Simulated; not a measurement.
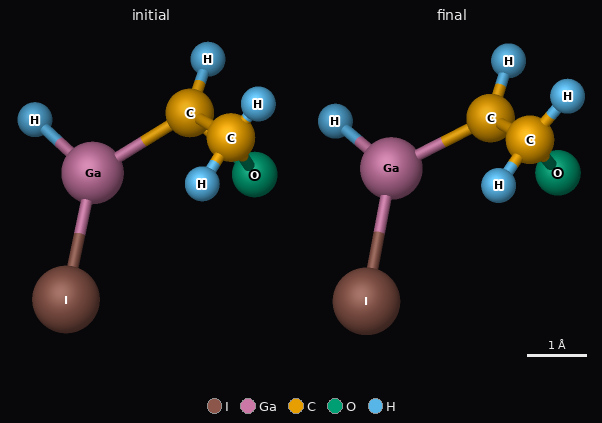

The structure of C₂H₄GaIO before (left) and after (right) a relaxation, at one scale.

The picture is a ball-and-stick view, seen at a tilt.

Theory: RKS PBE-QIDH/def2-mTZVP.

Input
```yaml
crystal:
  periodic: [false, false, false]
  atoms:
    - {symbol: I, position_ang: [-2.453136, 1.969857, -0.299126]}
    - {symbol: Ga, position_ang: [-0.158750, 1.625384, 0.100149]}
    - {symbol: C, position_ang: [0.703655, -0.218786, 0.005764]}
    - {symbol: C, position_ang: [-0.262041, -1.498941, 0.230964]}
    - {symbol: O, position_ang: [0.032395, -0.889259, -1.202999]}
    - {symbol: H, position_ang: [0.906406, 2.753454, 0.596890]}
    - {symbol: H, position_ang: [1.844986, -0.300904, -0.061517]}
    - {symbol: H, position_ang: [0.173253, -2.122533, 0.405502]}
    - {symbol: H, position_ang: [-1.205970, -1.163060, 0.326214]}
basis:
  gaussian: {orbitals: def2-mTZVP, point_charges: [{charge: 2.00, position_ang: [5.913, 0.944, -0.052]}]}
hamiltonian: {xc: {name: PBE-QIDH}}
accuracy: high
relax: {f_tol: 0.001, max_steps: 2}
```

Run as
```bash
dft run in.yaml --threads 4 --pin off --events-out ev --progress --plain --max-ram 10444MiB
```

### Summarise the run.

The relaxation stopped without meeting its thresholds, so the last structure isn't shown to be converged. The input was poor on purpose: steps. Over 1 geometry step the energy falls by 91.2 kcal/mol. Largest force component: 27 eV/Å at the start, 4.3 eV/Å at the end. The atom that moves furthest after the best rigid fit is H8 (0.19 Å). Largest moves by element: H 0.19 Å, C 0.10 Å, Ga 0.09 Å, O 0.05 Å, I 0.04 Å. Some distances before and after: C4–H8 0.780 → 1.039 Å, I1–Ga2 2.354 → 2.457 Å, C3–C4 1.619 → 1.538 Å, C4–O5 1.586 → 1.515 Å. Bond angles that change, for instance: Ga2–C3–O5 104.3° → 113.2°, O5–C4–H9 97.6° → 104.9°, C4–C3–H7 123.0° → 116.0°. Cost: 53 s on 4 threads of Arm Neoverse V1 (shared host).
